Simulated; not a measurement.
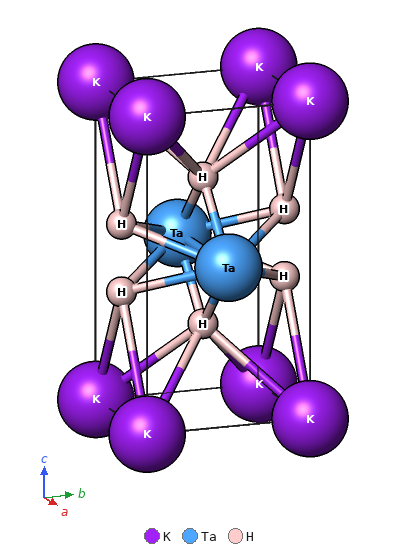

Crystal structure, ball-and-stick style, seen slightly off an axis. The wireframe shows the conventional unit cell. Cell: a = 2.81 Å, b = 3.35 Å, c = 6.31 Å, α = 90.00°, β = 90.00°, γ = 90.00°.

The initial geometry was a structure type filled with these elements by a generator (whether the compound takes this form wasn't checked). Earlier steps of the study may have refined or changed the cell and positions. It went into a calculation with the program.

### Explain the picture.

Its composition is KTaH4. Its lattice is primitive orthorhombic, its space group Pmmm (No. 47). Cell content: 1 K, 1 Ta, 4 H, that is 1 formula unit. Around each Ta lie twelve H and two Ta (about 2.0 to 2.3 Å to H, 2.8 Å to Ta). H takes two kinds of site: 2s with four Ta and two K in a distorted trigonal prismatic arrangement (about 2.3 Å to Ta, 2.9 Å to K); 2t with four K and two Ta (about 2.8 Å to K, 2.0 Å to Ta). Not all metal-metal contacts are counted. The bonds build a three-dimensional framework.

Run with DFT PBE, scalar-relativistic, plane waves, PAW and these settings: a plane-wave cutoff of 420 eV, a 14×12×6 grid in reciprocal space, Gaussian smearing of 0.1 eV, no spin polarisation.

### Metal or not?

A metal: bands cross the Fermi level.

### What are the atomic charges by Bader's partition?

K +0.70 e; Ta +1.01 e; H -0.55 to -0.30 e.

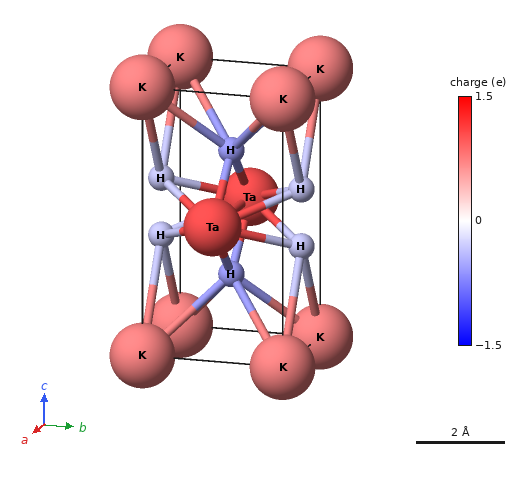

The atoms coloured by those charges. The run's cell of 6 atoms is drawn.

### Is this an equilibrium geometry for the method given?

Yes. All forces vanish to within 0.01 eV/Å. The pressure is 0.0 GPa, close to zero.
